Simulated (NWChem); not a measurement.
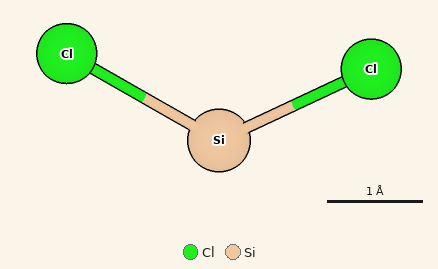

The input geometry (ball-and-stick view, seen at an oblique angle). Bond lengths as drawn: Cl–Si 2.08 Å.

# Single-point calculation, with input and output: SiCl2 (part 1 of 2)

The run: single-point calculation of SiCl2, SMILES Cl[Si]Cl. Method and program: CCSD(T)/cc-pVTZ, RHF (NWChem 7.3.0).

The geometry comes from this level: PBE0-D4/def2-TZVP.

Input:
```
start cl2si
title "Cl2Si ccsd(t)"
memory stack 880 mb heap 220 mb global 1100 mb
geometry units angstrom noautosym nocenter noautoz
Cl     0.293800     1.603800     0.338000
Si    -0.770100    -0.010400    -0.422000
Cl     0.476300    -1.593400     0.084000
end
basis "ao basis" spherical bse
* library cc-pVTZ
end
scf
thresh 1e-08
maxiter 80
end
ccsd
freeze core 15
maxiter 60
end
task ccsd(t) energy
```

Command:
```bash
nwchem cl2si.nw > cl2si.out
```

Output:
```
Northwest Computational Chemistry Package (NWChem) 7.3.0
             --------------------------------------------------------

           Job information
           ---------------

    nwchem branch   = 7.3.0
    use scalapack   = T
    input           = cl2si.nw
    prefix          = cl2si.
    data base       = ./cl2si.db
    status          = startup
    nproc           =        1

           Memory information
           ------------------

    heap     =     28835836 doubles =      220.0 Mbytes
    stack    =    115343361 doubles =      880.0 Mbytes
    global   =    144179200 doubles =     1100.0 Mbytes (distinct from heap & stack)
    total    =    288358397 doubles =     2200.0 Mbytes
    verify   = yes
    hardfail = no

           Directory information
           ---------------------

  0 permanent = .
  0 scratch   = .

                                NWChem Input Module
                                -------------------

                                   Cl2Si ccsd(t)
                                   -------------

 Scaling coordinates for geometry "geometry" by  1.889725989
 (inverse scale =  0.529177249)

                             Geometry "geometry" -> ""
                             -------------------------

 Output coordinates in angstroms (scale by  1.889725989 to convert to a.u.)

  No.       Tag          Charge          X              Y              Z
 ---- ---------------- ---------- -------------- -------------- --------------
    1 Cl                  17.0000     0.29380000     1.60380000     0.33800000
    2 Si                  14.0000    -0.77010000    -0.01040000    -0.42200000
    3 Cl                  17.0000     0.47630000    -1.59340000     0.08400000

      Atomic Mass
      -----------

      Cl                34.968850
      Si                27.976930

 Effective nuclear repulsion energy (a.u.)     168.8620185756

            Nuclear Dipole moment (a.u.)
            ----------------------------
        X                 Y               Z
 ---------------- ---------------- ----------------
     4.3658339514     0.0589594508     2.3923931015

            XYZ format geometry
            -------------------
     3
 geometry
 Cl                    0.29380000     1.60380000     0.33800000
 Si                   -0.77010000    -0.01040000    -0.42200000
 Cl                    0.47630000    -1.59340000     0.08400000

 ==============================================================================
                                internuclear distances
 ------------------------------------------------------------------------------
       center one      |      center two      | atomic units |  angstroms
 ------------------------------------------------------------------------------
    2 Si               |   1 Cl               |     3.92550  |     2.07729
    3 Cl               |   2 Si               |     3.92565  |     2.07736
 ------------------------------------------------------------------------------
                         number of included internuclear distances:          2
 ==============================================================================

 ==============================================================================
                                 internuclear angles
 ------------------------------------------------------------------------------
        center 1       |       center 2       |       center 3       |  degrees
 ------------------------------------------------------------------------------
    1 Cl               |   2 Si               |   3 Cl               |   101.29
 ------------------------------------------------------------------------------
                            number of included internuclear angles:          1
 ==============================================================================

 Summary of "ao basis" -> "" (spherical)
 ------------------------------------------------------------------------------
       Tag                 Description            Shells   Functions and Types
 ---------------- ------------------------------  ------  ---------------------
 *                          cc-pVTZ                   on all atoms

                      Basis "ao basis" -> "ao basis" (spherical)
                      -----
  [basis functions not shown]

 Summary of "ao basis" -> "ao basis" (spherical)
 ------------------------------------------------------------------------------
       Tag                 Description            Shells   Functions and Types
 ---------------- ------------------------------  ------  ---------------------
 Cl                         cc-pVTZ                 12       34   5s4p2d1f
 Si                         cc-pVTZ                 12       34   5s4p2d1f

                                 NWChem SCF Module
                                 -----------------

                                   Cl2Si ccsd(t)

  ao basis        = "ao basis"
  functions       =   102
  atoms           =     3
  closed shells   =    24
  open shells     =     0
  charge          =   0.00
  wavefunction    = RHF
  input vectors   = atomic
  output vectors  = ./cl2si.movecs
  use symmetry    = F
  symmetry adapt  = F

 Summary of "ao basis" -> "ao basis" (spherical)
 ------------------------------------------------------------------------------
       Tag                 Description            Shells   Functions and Types
 ---------------- ------------------------------  ------  ---------------------
 Cl                         cc-pVTZ                 12       34   5s4p2d1f
 Si                         cc-pVTZ                 12       34   5s4p2d1f

 Forming initial guess at       0.1s

      Superposition of Atomic Density Guess
      -------------------------------------

 Sum of atomic energies:       -1207.81385348

      Non-variational initial energy
      ------------------------------

 Total energy =   -1208.210938
 1-e energy   =   -2007.442754
 2-e energy   =     630.369797
 HOMO         =      -0.268737
 LUMO         =      -0.044212

 Starting SCF solution at       3.2s

 ----------------------------------------------
         Quadratically convergent ROHF

 Convergence threshold     :          1.000E-08
 Maximum no. of iterations :           80
 Final Fock-matrix accuracy:          1.000E-10
 ----------------------------------------------

              iter       energy          gnorm     gmax       time
             ----- ------------------- --------- --------- --------
                 1    -1208.0153160292  6.40D-01  1.83D-01      9.1
                 2    -1208.0515140899  1.62D-01  4.70D-02     20.7
                 3    -1208.0551595999  1.55D-02  4.96D-03     36.2
                 4    -1208.0552119988  8.73D-05  3.70D-05     61.9
                 5    -1208.0552120001  3.71D-09  1.04D-09    110.4

       Final RHF  results
       ------------------

         Total SCF energy =  -1208.055212000081
      One-electron energy =  -2008.097334719798
      Two-electron energy =    631.180104144135
 Nuclear repulsion energy =    168.862018575582

        Time for solution =    107.2s

             Final eigenvalues
             -----------------

              1
    1 -104.8421
    2 -104.8421
    3  -68.8816
    4  -10.5690
    5  -10.5690
    6   -8.0351
    7   -8.0351
    8   -8.0343
    9   -8.0343
   10   -8.0340
   11   -8.0340
   12   -6.2203
   13   -4.3212
   14   -4.3209
   15   -4.3199
   16   -1.1246
   17   -1.0933
   18   -0.6730
   19   -0.5509
   20   -0.5194
   21   -0.5066
   22   -0.4742
   23   -0.4590
   24   -0.3747
   25    0.0117
   26    0.1161
   27    0.1379
   28    0.2479
   29    0.3160
   30    0.3175
   31    0.3191
   32    0.3464
   33    0.3534
   34    0.3750

                       ROHF Final Molecular Orbital Analysis
                       -------------------------------------

 Vector   15  Occ=2.000000D+00  E=-4.319944D+00
              MO Center= -7.7D-01, -1.0D-02, -4.2D-01, r^2= 1.0D-01
   Bfn.  Coefficient  Atom+Function         Bfn.  Coefficient  Atom+Function
  ----- ------------  ---------------      ----- ------------  ---------------
    40      0.808803  2 Si px                42      0.443195  2 Si pz

 Vector   16  Occ=2.000000D+00  E=-1.124584D+00
              MO Center=  2.6D-01,  4.6D-03,  1.4D-01, r^2= 2.9D+00
   Bfn.  Coefficient  Atom+Function         Bfn.  Coefficient  Atom+Function
  ----- ------------  ---------------      ----- ------------  ---------------
     4      0.412524  1 Cl s                 72      0.412215  3 Cl s
     5      0.246030  1 Cl s                 73      0.245855  3 Cl s

 Vector   17  Occ=2.000000D+00  E=-1.093276D+00
              MO Center=  3.1D-01,  3.1D-03,  1.7D-01, r^2= 3.2D+00
   Bfn.  Coefficient  Atom+Function         Bfn.  Coefficient  Atom+Function
  ----- ------------  ---------------      ----- ------------  ---------------
     4      0.436561  1 Cl s                 72     -0.436856  3 Cl s
     5      0.260202  1 Cl s                 73     -0.260385  3 Cl s

 Vector   18  Occ=2.000000D+00  E=-6.729942D-01
              MO Center=  1.7D-02,  4.6D-04,  9.5D-03, r^2= 3.4D+00
   Bfn.  Coefficient  Atom+Function         Bfn.  Coefficient  Atom+Function
  ----- ------------  ---------------      ----- ------------  ---------------
    38      0.451436  2 Si s                 13     -0.213342  1 Cl py
    81      0.209606  3 Cl py                 4     -0.158683  1 Cl s
    72     -0.158661  3 Cl s

 Vector   19  Occ=2.000000D+00  E=-5.508589D-01
              MO Center=  2.8D-01,  3.7D-03,  1.5D-01, r^2= 3.6D+00
   Bfn.  Coefficient  Atom+Function         Bfn.  Coefficient  Atom+Function
  ----- ------------  ---------------      ----- ------------  ---------------
    80     -0.271768  3 Cl px                12      0.248682  1 Cl px
    47     -0.249185  2 Si py                13      0.206040  1 Cl py
    81      0.199077  3 Cl py                14      0.158697  1 Cl pz

 Vector   20  Occ=2.000000D+00  E=-5.194027D-01
              MO Center=  2.0D-01,  3.0D-03,  1.1D-01, r^2= 3.6D+00
   Bfn.  Coefficient  Atom+Function         Bfn.  Coefficient  Atom+Function
  ----- ------------  ---------------      ----- ------------  ---------------
    81      0.258648  3 Cl py                13     -0.252604  1 Cl py
    12      0.242601  1 Cl px                80      0.213425  3 Cl px

 Vector   21  Occ=2.000000D+00  E=-5.066332D-01
              MO Center=  2.8D-01,  4.5D-03,  1.5D-01, r^2= 3.5D+00
   Bfn.  Coefficient  Atom+Function         Bfn.  Coefficient  Atom+Function
  ----- ------------  ---------------      ----- ------------  ---------------
    14      0.326366  1 Cl pz                82      0.326185  3 Cl pz
    17      0.189637  1 Cl pz                85      0.189531  3 Cl pz
    12     -0.178355  1 Cl px                80     -0.178256  3 Cl px

 Vector   22  Occ=2.000000D+00  E=-4.741543D-01
              MO Center=  3.4D-01,  3.8D-03,  1.8D-01, r^2= 3.7D+00
   Bfn.  Coefficient  Atom+Function         Bfn.  Coefficient  Atom+Function
  ----- ------------  ---------------      ----- ------------  ---------------
    14      0.346660  1 Cl pz                82     -0.346828  3 Cl pz
    17      0.217572  1 Cl pz                85     -0.217677  3 Cl pz
    12     -0.189445  1 Cl px                80      0.189537  3 Cl px
    11      0.152347  1 Cl pz                79     -0.152421  3 Cl pz

 Vector   23  Occ=2.000000D+00  E=-4.589907D-01
              MO Center=  3.3D-01,  4.1D-03,  1.8D-01, r^2= 3.8D+00
   Bfn.  Coefficient  Atom+Function         Bfn.  Coefficient  Atom+Function
  ----- ------------  ---------------      ----- ------------  ---------------
    81      0.341570  3 Cl py                13      0.335930  1 Cl py
    12     -0.225106  1 Cl px                84      0.212465  3 Cl py
    16      0.208829  1 Cl py                80      0.186493  3 Cl px
    78      0.150753  3 Cl py

 Vector   24  Occ=2.000000D+00  E=-3.746762D-01
              MO Center= -7.6D-01, -1.0D-02, -4.2D-01, r^2= 3.2D+00
   Bfn.  Coefficient  Atom+Function         Bfn.  Coefficient  Atom+Function
  ----- ------------  ---------------      ----- ------------  ---------------
    39      0.436345  2 Si s                 38      0.371991  2 Si s
    46     -0.282659  2 Si px                80      0.213410  3 Cl px
    12      0.203340  1 Cl px                83      0.167219  3 Cl px
    15      0.160760  1 Cl px                48     -0.154893  2 Si pz
    49     -0.150892  2 Si px
```

Time and hardware: the NWChem run behind this (3 atoms in its input) took 6.4 min of wall time on one thread of AMD EPYC 7R43 (Zen 3). The host was shared, so the time is rough.
